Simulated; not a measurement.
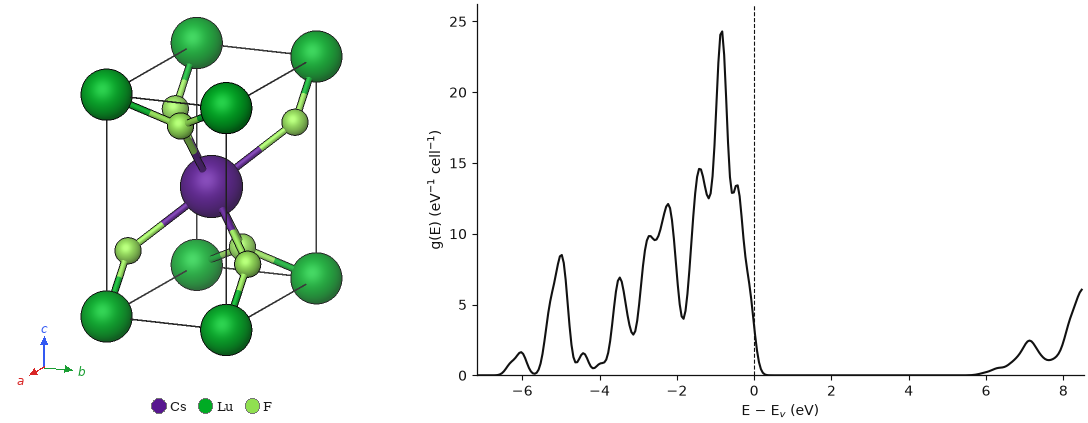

Density of states, beside the structure. Energies are counted from the top of the valence band. The curve is built from the levels of the k mesh with Gaussians 0.3 eV wide, which also blur the band edges.

The input:

```
crystal:
  lattice:
    - [5.4528387258, 0.0, -2.5478538217]
    - [0.0, 3.5427157481, 0.0]
    - [-2.8230226414, 0.0, 8.1721273097]
  atoms:
    - { symbol: Cs, position: [0.0, 0.5, 0.5] }
    - { symbol: Lu, position: [0.0, 0.0, 0.0] }
    - { symbol: F, position: [0.478860612, 0.0, 0.2410655836] }
    - { symbol: F, position: [0.0095179294, 0.5, 0.8528861076] }
    - { symbol: F, position: [0.9904820706, 0.5, 0.1471138924] }
    - { symbol: F, position: [0.521139388, 0.0, 0.7589344164] }
kpoints:
  mp_grid: { grid: [6, 8, 6] }
  band_path:
    path:
      - [0.0, 0.0, 0.0]
      - [0.0, -0.5, 0.0]
      - [0.0, -0.5, -0.5]
      - [0.0, 0.0, -0.5]
      - [-0.5, 0.0, 0.0]
      - [-0.5, -0.5, 0.0]
      - [-0.5, -0.5, 0.5]
      - [-0.5, 0.0, 0.5]
    npoints: 1
hamiltonian:
  xc: r2scan
  dispersion: rvv10
scf:
  occupations: { method: fermi_dirac, width: 0.03 }
  n_extra_bands: 5
output:
  forces: true
  stress: true
  eigenvalues: true
```

Launched with:
```bash
dft run input.yaml --threads 2 --pin off --max-ram 2211MiB --backend cpu --events-out ev --progress --plain --runs-dir out
```

### Metal or insulator, going by the density of states?

There is a gap; over the k points computed it is 5.77 eV.

### How wide is the upper valence band?

The upper group of valence states starts about 6.3 eV under the valence-band top, with a gap beneath it; it holds about 44 electrons a cell.

### Where is the tallest peak of the filled states in the window?

Within the window shown, the tallest peak of the filled states lies 0.8 eV under the valence-band top, at about 24 states per eV and cell.

Spin-orbit coupling is left out, which matters for Lu.

The r2SCAN+rVV10 single point behind this (6 atoms in its input) took 40 s of wall time on 2 threads of Arm Neoverse V2. The host was shared with other jobs. The program was a development build.
